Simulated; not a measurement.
# Run report: F2, geometry relaxation

The run: geometry relaxation of F2, SMILES FF. Method and program: wB97X-V/def2-SVP, RKS.

The geometry comes from this level: PBE0-D4/def2-TZVP. Figures and captions count atoms from 1; the log counts them from 0 in places.

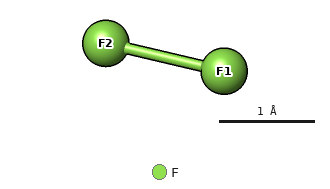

Fig. 1: The starting structure (ball-and-stick view, seen at a tilt; atoms are numbered from 1 in the order of the input). Bond lengths as drawn: F–F 1.38 Å.

**Input**
```yaml
crystal:
  periodic: [false, false, false]
  atoms:
    - {symbol: F, position_ang: [-0.583900, 0.212400, -0.295000]}
    - {symbol: F, position_ang: [0.583900, -0.212400, 0.295000]}
basis:
  gaussian: {orbitals: def2-SVP}
relax: {}
hamiltonian: {xc: {name: wB97X-V}}
total_charge: 0
```

Machine: 1 thread of Arm Neoverse V1, 24 GiB of memory available, shared host.

Launched with:
```bash
dft run in.yaml --threads 1 --pin off --max-ram 3480MiB --events-out events.jsonl --progress --plain --runs-dir runs
```

**What the program printed**
```
The last accepted step is kept in runs//last_step.txt (removed where the run ends without a failure and the disk answers)
Functional definition: wB97X-V
  name "wB97X-V"
  parameter omega = 0.3/bohr
  parameter cx = 0.167
  parameter cx1 = 0.603
  parameter cx2 = 1.194
  parameter css0 = 0.556
  parameter css1 = -0.257
  parameter cos0 = 1.219
  parameter cos1 = -1.850
  parameter b = 6.0
  parameter c = 0.01
  exchange = spin_sum(e_x_unif_sr(omega)*poly(b97_u_x, 1 - cx, cx1, cx2)) + cx*exact_x_sr(omega) + exact_x_lr(omega)
  correlation = spin_sum(e_c_pw_same_spin*poly(b97_u_same, css0, css1))
      + integral(e_c_pw_opposite_spin*poly(b97_u_opposite, cos0, cos1)) + vv10(b, c)
276 factors; integrals over basis functions are off by at most 1.0e-4 eV
60 factors; integrals over basis functions are off by at most 2.8e-6 eV
mean field evaluation 1: about -5422.1128 eV, gradient 1.8e1 eV
mean field evaluation 2: about -5422.5127 eV, gradient 6.5e0 eV
mean field evaluation 4: about -5422.5572 eV, gradient 2.9e-1 eV
mean field evaluation 8: about -5422.5541 eV, gradient 2.2e-4 eV
mean field -5422.55407761 eV, -199.2751868131 hartree, gradient 2.0e-5 eV, S^2 0.000000; 0 other end points of the search recorded, 0 dependent functions left out
the calculation of the forces begins
reference -5422.55407734 eV, -199.2751868030 hartree; 9, 9 occupied and 19, 19 virtual orbitals, 276 factors
relax step   1: F+E_penalty+E_count = -5422.55407761 eV  Δ(F+E_penalty+E_count) = +0.000e0 eV  max|allowed force component| = 1.329e-1 eV/Å  Δτ_max = 0.0000 Å  (24 SCF iters, accepted)
these checks for a lower state are left out or cut short: starts, cluster_reference, orbital_swaps, neighbouring_geometries, increment
276 factors; integrals over basis functions are off by at most 1.0e-4 eV
60 factors; integrals over basis functions are off by at most 2.8e-6 eV
mean field evaluation 16: about -5422.5543 eV, gradient 8.2e-5 eV
mean field -5422.55432903 eV, -199.2751960526 hartree, gradient 8.2e-5 eV, S^2 0.000000; 0 other end points of the search recorded, 0 dependent functions left out
the calculation of the forces begins
reference -5422.55432876 eV, -199.2751960424 hartree; 9, 9 occupied and 19, 19 virtual orbitals, 276 factors
relax step   2: F+E_penalty+E_count = -5422.55432903 eV  Δ(F+E_penalty+E_count) = -2.514e-4 eV  max|allowed force component| = 4.786e-2 eV/Å  Δτ_max = 0.0012 Å  (18 SCF iters, accepted)
these checks for a lower state are left out or cut short: starts, cluster_reference, orbital_swaps, neighbouring_geometries, increment
276 factors; integrals over basis functions are off by at most 1.0e-4 eV
60 factors; integrals over basis functions are off by at most 2.8e-6 eV
mean field -5422.55436692 eV, -199.2751974449 hartree, gradient 4.7e-5 eV, S^2 0.000000; 0 other end points of the search recorded, 0 dependent functions left out
the calculation of the forces begins
reference -5422.55436664 eV, -199.2751974348 hartree; 9, 9 occupied and 19, 19 virtual orbitals, 276 factors
relax step   3: F+E_penalty+E_count = -5422.55436692 eV  Δ(F+E_penalty+E_count) = -3.789e-5 eV  max|allowed force component| = 3.752e-4 eV/Å  Δτ_max = 0.0007 Å  (18 SCF iters, accepted)
276 factors; integrals over basis functions are off by at most 1.0e-4 eV
60 factors; integrals over basis functions are off by at most 2.8e-6 eV
mean field evaluation 32: about -5422.5544 eV, gradient 6.5e-5 eV
```

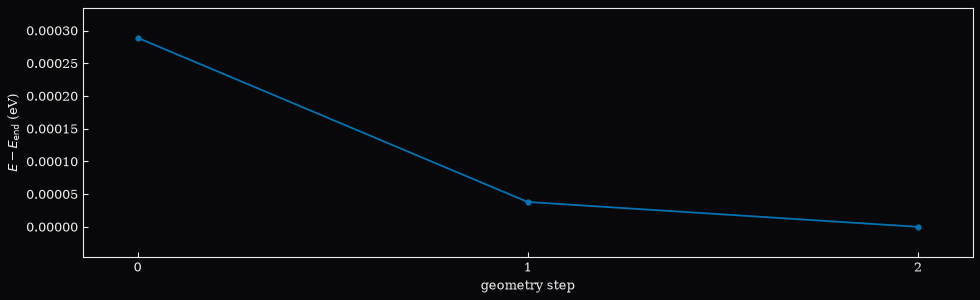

Fig. 2: Progress of the relaxation, step by step (the first geometry is step 0 here and step 1 in the log). The energy falls by next to nothing (0.0 eV) in 2 geometry steps. Largest force component: 0.13 eV/Å at the start, 0.00038 eV/Å at the end. No atom moves by more than 0.005 Å after the best rigid fit.

```
mean field -5422.55436692 eV, -199.2751974449 hartree, gradient 4.7e-5 eV, S^2 0.000000; 1 other end points of the search recorded, 0 dependent functions left out
the calculation of the forces begins
reference -5422.55436664 eV, -199.2751974348 hartree; 9, 9 occupied and 19, 19 virtual orbitals, 276 factors
Total energy: -5422.55436664 eV, -199.2751974348 hartree
Atom 0 at    -0.585470     0.212971    -0.295793 Å, force    -0.000375     0.000136    -0.000190 eV/Å
Atom 1 at     0.585470    -0.212971     0.295793 Å, force     0.000375    -0.000136     0.000190 eV/Å
Dipole moment:    -0.000000     0.000000    -0.000000 e Å
```

**Trajectory as extended XYZ (Å, eV, eV/Å), 3 frames, from step=1 to step=3**
```
2
Properties=species:S:1:pos:R:3:forces:R:3 step=1 energy=-5422.55408
F    -0.5839    0.2124   -0.2950   -0.1329   0.0483  -0.0671
F     0.5839   -0.2124    0.2950    0.1329  -0.0483   0.0671
2
Properties=species:S:1:pos:R:3:forces:R:3 step=2 energy=-5422.55433
F    -0.5849    0.2128   -0.2955   -0.0479   0.0174  -0.0242
F     0.5849   -0.2128    0.2955    0.0479  -0.0174   0.0242
2
Properties=species:S:1:pos:R:3:forces:R:3 step=3 energy=-5422.55437
F    -0.5855    0.2130   -0.2958   -0.0004   0.0001  -0.0002
F     0.5855   -0.2130    0.2958    0.0004  -0.0001   0.0002
```

**Key numbers**

| quantity | value |
| --- | --- |
| outcome | converged |
| total energy | −199.275197 hartree |
| basis functions | 28 |
| largest force | 0.000 eV/Å |
| SCF solution under orbital rotations | stable |
| dipole moment | 0.00 D |
| wall time | 3.6 s |
| peak memory | 0.088 GiB |
